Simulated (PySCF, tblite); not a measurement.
# C₃H₈BrFSi: geometry, infrared bands and NMR shifts

Aim: predict the infrared bands and NMR shifts of C₃H₈BrFSi (`FCC[SiH2]CBr`).

The runs use tblite 0.8.0 and PySCF 2.14.0, with density-fitted response routines of our own; the level of theory stands in each step. All values are computed, except where a source is named. Atoms are numbered from 0 throughout.

**1. The molecule as given**

14 atoms, charge 0, multiplicity 1; geometry from: force field or distance geometry start.

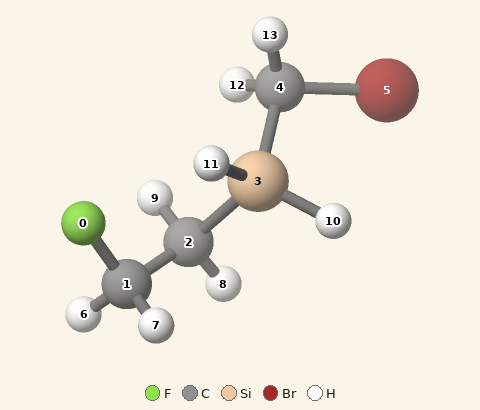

As it starts; fluorine green, carbon grey, silicon light orange, bromine red, hydrogen white, atoms numbered.

**2. Optimising the geometry with GFN2-xTB**

Job settings and geometry (Å):

```
{"job": {"kind": "relax", "xc": "GFN2-xTB", "basis": "xTB"}, "charge": 0, "multiplicity": 1}
F     -1.900800    -1.231100    -0.886300
C     -2.082600    -0.028000    -0.180600
C     -0.807700     0.219000     0.592100
Si     0.626800     0.384800    -0.622600
C      2.077100    -0.444900     0.214400
Br     3.312700     0.864500     0.851100
H     -2.882300    -0.217400     0.594500
H     -2.298100     0.811500    -0.831100
H     -0.861500     1.104400     1.240500
H     -0.612500    -0.700700     1.174600
H      0.987500     1.748100    -0.892000
H      0.210400    -0.354200    -1.836600
H      1.689100    -1.005600     1.091900
H      2.541200    -1.151000    -0.532000
```

Launch:

```sh
$ OMP_NUM_THREADS=1 python probes_run.py task.json out
```

This one command runs all jobs of the session in turn.

The log of the run:

```text
step      E/eV     max force
  0    -572.00328    1.724
  1    -572.14654    0.799
  2    -572.21403    0.605
  3    -572.25463    0.537
  4    -572.28663    0.343
  5    -572.30112    0.337
  6    -572.31692    0.338
  7    -572.32576    0.246
  8    -572.33277    0.225
  9    -572.33913    0.215
 10    -572.34585    0.212
 11    -572.35143    0.170
 12    -572.35514    0.151
 13    -572.35776    0.118
 14    -572.36028    0.147
 15    -572.36276    0.139
 16    -572.36503    0.112
 17    -572.36712    0.108
 18    -572.36892    0.096
 19    -572.37021    0.101
 20    -572.37101    0.069
 21    -572.37161    0.064
 22    -572.37222    0.079
 23    -572.37284    0.067
 24    -572.37336    0.050
 25    -572.37375    0.052
 26    -572.37412    0.059
 27    -572.37448    0.052
 28    -572.37482    0.047
 29    -572.37513    0.041
 30    -572.37550    0.057
 31    -572.37602    0.087
 32    -572.37665    0.090
 33    -572.37726    0.062
 34    -572.37781    0.053
 35    -572.37848    0.074
 36    -572.37950    0.107
 37    -572.38077    0.121
 38    -572.38187    0.093
 39    -572.38280    0.077
 40    -572.38366    0.069
 41    -572.38471    0.101
 42    -572.38617    0.107
 43    -572.38778    0.097
 44    -572.38955    0.110
 45    -572.39165    0.110
 46    -572.39435    0.144
 47    -572.39751    0.140
 48    -572.39852    0.358
 49    -572.39050    0.332
 50    -572.40458    0.146
 51    -572.40701    0.156
 52    -572.41601    0.200
 53    -572.41929    0.164
 54    -572.42452    0.109
 55    -572.42853    0.088
 56    -572.43193    0.137
 57    -572.43394    0.118
 58    -572.43684    0.104
 59    -572.43939    0.100
 60    -572.44205    0.109
 61    -572.44383    0.151
 62    -572.44558    0.096
 63    -572.44690    0.087
 64    -572.44941    0.141
 65    -572.45232    0.187
 66    -572.45610    0.176
 67    -572.45852    0.106
 68    -572.45980    0.077
 69    -572.46059    0.087
 70    -572.46134    0.090
 71    -572.46214    0.084
 72    -572.46294    0.052
 73    -572.46321    0.047
 74    -572.46351    0.042
 75    -572.46379    0.044
 76    -572.46415    0.036
 77    -572.46454    0.045
 78    -572.46491    0.056
 79    -572.46519    0.060
 80    -572.46543    0.054
 81    -572.46568    0.039
 82    -572.46593    0.040
 83    -572.46610    0.031
 84    -572.46620    0.027
 85    -572.46627    0.019
 86    -572.46634    0.020
 87    -572.46640    0.016
 88    -572.46645    0.017
 89    -572.46650    0.018
 90    -572.46654    0.015
 91    -572.46657    0.013
 92    -572.46660    0.011
 93    -572.46661    0.011
 94    -572.46663    0.013
 95    -572.46666    0.014
 96    -572.46670    0.015
 97    -572.46674    0.016
 98    -572.46679    0.015
 99    -572.46684    0.021
100    -572.46690    0.020
101    -572.46693    0.013
102    -572.46696    0.009
```

The steps of the relaxation: (not every step is listed)

| step | energy from step 0 (eV) | largest force (eV/Å) |
| --- | --- | --- |
| 0 | 0.0000 | 1.7236 |
| 1 | -0.1433 | 0.7988 |
| 2 | -0.2107 | 0.6047 |
| 3 | -0.2514 | 0.5365 |
| 4 | -0.2833 | 0.3429 |
| 5 | -0.2978 | 0.3371 |
| 6 | -0.3136 | 0.3385 |
| 7 | -0.3225 | 0.2456 |
| 8 | -0.3295 | 0.2254 |
| 16 | -0.3618 | 0.1123 |
| 24 | -0.3701 | 0.0502 |
| 32 | -0.3734 | 0.0905 |
| 40 | -0.3804 | 0.0686 |
| 48 | -0.3952 | 0.3582 |
| 56 | -0.4286 | 0.1367 |
| 64 | -0.4461 | 0.1413 |
| 72 | -0.4597 | 0.0519 |
| 80 | -0.4621 | 0.0543 |
| 88 | -0.4632 | 0.0170 |
| 96 | -0.4634 | 0.0150 |
| 97 | -0.4635 | 0.0159 |
| 98 | -0.4635 | 0.0149 |
| 99 | -0.4636 | 0.0210 |
| 100 | -0.4636 | 0.0197 |
| 101 | -0.4637 | 0.0130 |
| 102 | -0.4637 | 0.0088 |

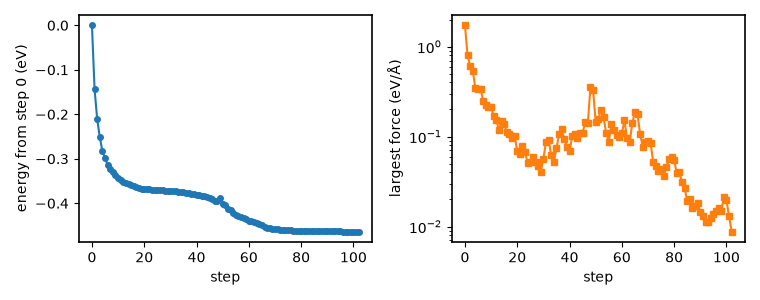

Energy and force, step by step.

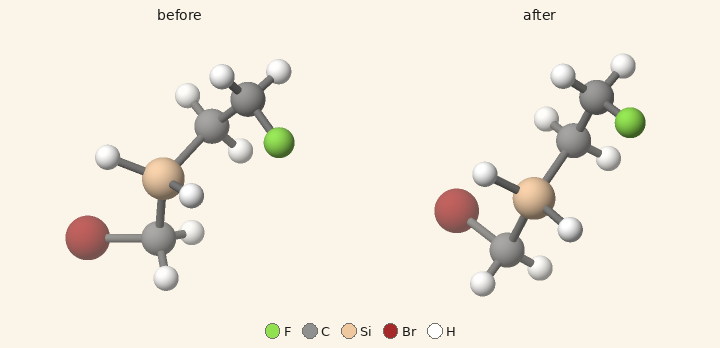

Before and after, at one scale.

Close pairs (by a distance rule), those that changed most:

| bond | before (Å) | after (Å) | change (Å) |
| --- | --- | --- | --- |
| Si3–C4 | 1.869 | 1.912 | +0.043 |
| C4–Br5 | 1.910 | 1.952 | +0.042 |
| C4–H13 | 1.127 | 1.086 | -0.042 |
| C1–H6 | 1.130 | 1.095 | -0.034 |
| Si3–H10 | 1.436 | 1.466 | +0.030 |
| F0–C1 | 1.407 | 1.377 | -0.030 |
| C4–H12 | 1.111 | 1.086 | -0.025 |
| Si3–H11 | 1.481 | 1.462 | -0.019 |

The next job starts from the end point, and lists it.

**3. Harmonic vibrations with GFN2-xTB**

Job settings and geometry (Å):

```
{"job": {"kind": "ir", "xc": "GFN2-xTB", "basis": "xTB"}, "charge": 0, "multiplicity": 1}
F     -2.401430    -0.719980    -1.000338
C     -2.138264     0.250921    -0.060177
C     -0.779628     0.016208     0.571319
Si     0.592086    -0.059778    -0.748455
C      2.245164    -0.355954     0.165850
Br     2.574599     1.126555     1.391655
H     -2.952099     0.199542     0.671314
H     -2.175695     1.208050    -0.589180
H     -0.597304     0.821854     1.282689
H     -0.813618    -0.914273     1.141415
H      0.693410     1.235809    -1.427045
H      0.403783    -1.169673    -1.681736
H      2.254963    -1.257629     0.771650
H      3.093353    -0.382125    -0.511126
```

The log of the run:

```text
mode    cm-1     km/mol
  1      29.3      6.52
  2      54.1      6.68
  3      94.6      4.51
  4     116.7      0.90
  5     166.5      0.90
  6     244.3      8.30
  7     441.0      7.27
  8     444.8     30.45
  9     530.3     24.69
 10     607.9     33.04
 11     662.8     72.00
 12     694.1     42.02
 13     731.8     22.37
 14     754.0    200.30
 15     771.4    228.14
 16     777.0     61.45
 17     958.6     75.10
 18     972.8     22.90
 19    1078.6     34.30
 20    1082.9     28.13
 21    1162.8     14.01
 22    1174.7      6.34
 23    1206.2     35.95
 24    1291.6     14.73
 25    1332.4     14.94
 26    1432.7     16.40
 27    1446.3      2.17
 28    1463.3      0.62
 29    2259.5    245.41
 30    2292.2    279.88
 31    2936.8     38.30
 32    2953.7     23.86
 33    2979.3     28.30
 34    2997.2     26.38
 35    3015.6      7.69
 36    3025.5      8.10
```

The strongest bands and the atoms that carry them (share of the mass-weighted mode):

| cm⁻¹ | km/mol | atoms |
| --- | --- | --- |
| 663 | 72.0 | C4 24 %, H11 24 %, H13 15 %, H12 13 % |
| 694 | 42.0 | C2 29 %, H10 26 %, H11 12 %, Si3 10 % |
| 754 | 200.3 | H11 42 %, H10 33 % |
| 771 | 228.1 | Si3 31 %, C4 18 %, H13 13 %, H11 11 % |
| 777 | 61.5 | C2 32 %, H8 26 % |
| 959 | 75.1 | C1 26 %, H8 24 %, F0 22 % |
| 2260 | 245.4 | H10 96 % |
| 2292 | 279.9 | H11 97 % |

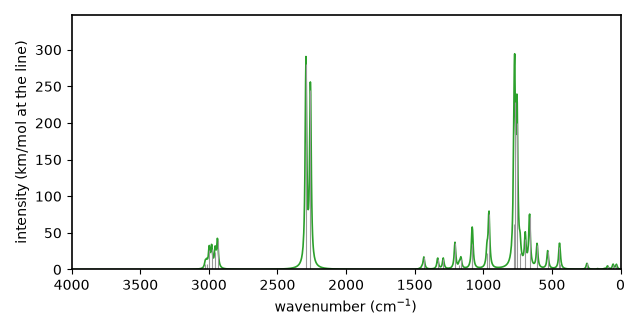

The infrared spectrum from these modes, unscaled. Lines are broadened to a width of 14 cm⁻¹ (Lorentzian).

**4. Shielding tensors: PBE0/pcSseg-1**

Same as in step 3 but for these lines:

```diff
@@ -1,2 +1,2 @@
-{"job": {"kind": "ir", "xc": "GFN2-xTB", "basis": "xTB"}, "charge": 0, "multiplicity": 1}
+{"job": {"kind": "nmr", "xc": "PBE0", "basis": "pcSseg-1"}, "charge": 0, "multiplicity": 1}
 F     -2.401430    -0.719980    -1.000338
```

With the program's defaults for keys left out, this is: GIAO PBE0/pcSseg-1 NMR shielding, non-relativistic, gas phase.

The log of the run:

```text
coarse grid: 54360 points
cycle   1  E = -3081.6038669187  dE = -8.671e-01  |g| = 8.291e-01  |ddm| = 3.271e+00
cycle   2  E = -3081.5891812334  dE =  1.469e-02  |g| = 7.051e-01  |ddm| = 7.511e-01
cycle   3  E = -3081.6498403492  dE = -6.066e-02  |g| = 1.988e-01  |ddm| = 5.191e-01
cycle   4  E = -3081.6553941563  dE = -5.554e-03  |g| = 3.729e-02  |ddm| = 1.199e-01
cycle   5  E = -3081.6555897097  dE = -1.956e-04  |g| = 9.828e-03  |ddm| = 3.105e-02
cycle   6  E = -3081.6556131810  dE = -2.347e-05  |g| = 1.717e-03  |ddm| = 8.888e-03
cycle   7  E = -3081.6556136755  dE = -4.945e-07  |g| = 5.733e-04  |ddm| = 1.867e-03
final grid: 113208 points
cycle   8  E = -3081.6556051875  dE =  4.005e-08  |g| = 8.420e-04  |ddm| = 1.897e-03
cycle   9  E = -3081.6556049877  dE =  1.998e-07  |g| = 1.247e-03  |ddm| = 1.801e-03
cycle  10  E = -3081.6556053464  dE = -3.587e-07  |g| = 6.171e-05  |ddm| = 1.057e-03
cycle  11  E = -3081.6556053472  dE = -7.803e-10  |g| = 7.280e-06  |ddm| = 5.875e-05
converged SCF energy = -3081.6556053472

GIAO shielding tensors (ppm)
atom      isotropic    diamagn.    paramagn.     s11        s22        s33       span
  0 F      404.404     474.140     -69.736    370.385    389.937    452.890     82.505
  1 C      102.073     240.473    -138.399     61.298     85.410    159.512     98.214
  2 C      169.788     253.433     -83.645    154.622    165.546    189.195     34.573
  3 Si     384.366     879.346    -494.980    353.050    385.371    414.678     61.628
  4 C      163.745     251.411     -87.666    143.262    153.231    194.742     51.480
  5 Br    2441.235    3122.562    -681.327   2087.350   2197.416   3038.939    951.588
  6 H       26.476      27.069      -0.593     21.422     26.909     31.097      9.675
  7 H       27.001      28.392      -1.391     22.564     27.562     30.878      8.315
  8 H       30.292      31.262      -0.970     24.415     30.601     35.860     11.445
  9 H       30.282      31.442      -1.161     25.543     29.911     35.391      9.848
 10 H       27.498      29.016      -1.519     23.642     26.578     32.273      8.631
 11 H       27.101      29.139      -2.038     22.646     26.059     32.599      9.953
 12 H       29.054      30.048      -0.994     22.853     27.086     37.222     14.370
 13 H       28.904      28.732       0.173     21.603     27.450     37.660     16.057
```

It took 22 s on 1 thread of Arm Neoverse V2, shared host; peak memory 0.84 GiB.

The references, computed at this level on geometries of the same kind, shield at (ppm): ¹H TMS 31.72, ¹³C TMS 186.9, ²⁹Si TMS 349.2, ¹⁹F CFCl3 170.9, ⁷⁹Br HBr 2622. Their shielding less the atom's gives the shift. The references are single molecules in the gas phase, so shifts against H2O, NH3, PH3, H3PO4 or CFCl3 are not on the usual liquid scales and can be off by tens of ppm. Atoms listed in one row are averaged.

| atoms | environment | σ (ppm) | δ (ppm) | δ scaled to CDCl3 |
| --- | --- | --- | --- | --- |
| C1 | sp3 CH2 bonded to F | 102.1 | 84.9 | 80.9 |
| C4 | sp3 CH2 bonded to Br and Si | 163.7 | 23.2 | 5.9 |
| C2 | sp3 CH2 bonded to Si | 169.8 | 17.1 | 14.8 |
| H6, H7 | hydrogen on an sp3 CH2 bonded to F | 26.74 | 4.98 | 4.80 |
| H10, H11 | hydrogen on a silicon bonded to 2 C | 27.30 | 4.42 | – |
| H12, H13 | hydrogen on an sp3 CH2 bonded to Br and Si | 28.98 | 2.74 | 2.69 |
| H8, H9 | hydrogen on an sp3 CH2 bonded to Si | 30.29 | 1.43 | 1.45 |
| F0 | fluorine on an sp3 carbon | 404.4 | -233.5 | – |
| Si3 | silicon bonded to 2 C, 2 H | 384.4 | -35.2 | – |
| Br5 | bromine bonded to C | 2441 | 181 | – |

The scaled column applies a straight-line fit of computed shieldings to shifts measured in CDCl3, with any fitted terms for Cl, Br or S neighbours, and one for carbons that bear F (root-mean-square error 0.16 ppm for H, 1.9 ppm for C).

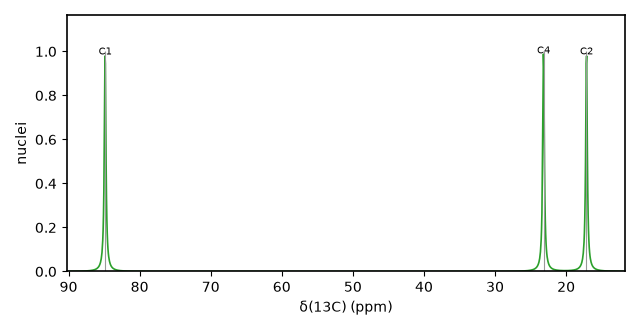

¹³C lines at the computed shifts, without couplings. Lines are broadened to a width of 0.27 ppm (Lorentzian).

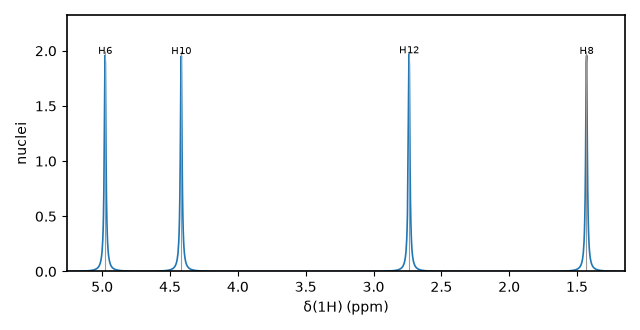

¹H lines at the computed shifts, without couplings. Lines are broadened to a width of 0.01 ppm (Lorentzian).

Charges from the same density, by scheme (e):

| atoms | Mulliken | IAO | Hirshfeld | ESP fit |
| --- | --- | --- | --- | --- |
| F0 | -0.34 | -0.33 | -0.12 | -0.28 |
| C1 | 0.15 | 0.05 | 0.03 | 0.18 |
| C2 | -0.58 | -0.56 | -0.17 | -0.32 |
| Si3 | 0.70 | 0.77 | 0.33 | 0.65 |
| C4 | -0.49 | -0.58 | -0.14 | -0.83 |
| Br5 | -0.19 | -0.06 | -0.05 | -0.06 |

IAO charges:

F0 -0.33; C1 0.05; C2 -0.56; Si3 0.77; C4 -0.58; Br5 -0.06; H6 0.14; H7 0.13; H8 0.17; H9 0.15; H10 -0.12; H11 -0.11; H12 0.17; H13 0.17

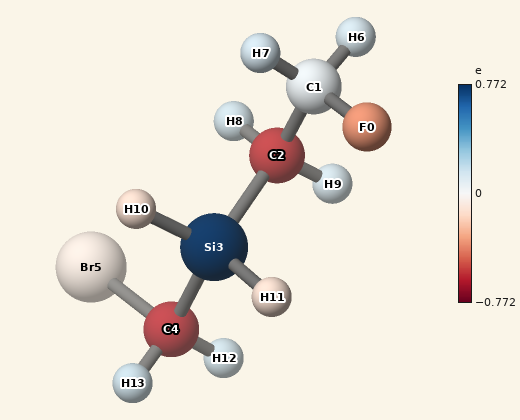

IAO charges, as colours on the atoms.

Mayer bond orders: F0–C1 0.88, C1–C2 1.06, C2–Si3 0.90, Si3–C4 0.84, C4–Br5 0.98.

**5. What came out**

```
                                                              quantity                       value
                             strongest single infrared mode (GFN2-xTB)       2292 cm⁻¹, 280 km/mol
                                          zero-point energy (GFN2-xTB)               63.2 kcal/mol
                                ¹³C shifts against TMS (PBE0/pcSseg-1)        84.9, 23.2, 17.1 ppm
¹H shifts against TMS (PBE0/pcSseg-1, means over atoms taken as alike)  4.98, 4.42, 2.74, 1.43 ppm
                              ¹⁹F shifts against CFCl3 (PBE0/pcSseg-1)                  -233.5 ppm
                               ²⁹Si shifts against TMS (PBE0/pcSseg-1)                   -35.2 ppm
                               ⁷⁹Br shifts against HBr (PBE0/pcSseg-1)                     181 ppm
```

**Reading.** The optimisation took 102 steps and gained 0.464 eV; among the close pairs (by a distance rule), Si3–C4 changed most, from 1.869 to 1.912 Å. All 36 modes are real, so the xTB geometry is a minimum. The strongest single mode, at 2292 cm⁻¹, moves mainly H11. Unscaled tight-binding wavenumbers are off by several per cent, some by more. Its intensities can rank the bands wrongly. C4 stands next to heavy halogen, whose spin-orbit shielding this run leaves out, so the computed shift lies too far downfield, most of all for carbon beside Br or I. The most deshielded hydrogen is H6, H7 (mean) (hydrogen on an sp3 CH2 bonded to F), at 4.98 ppm: its carbon carries F, which withdraws density. At PBE0/pcSseg-1: Shielding is most anisotropic at Br5 (span 952 ppm, paramagnetic term -681 ppm). Spin-orbit coupling is left out, which matters for shieldings and couplings at and beside the heavy atoms.
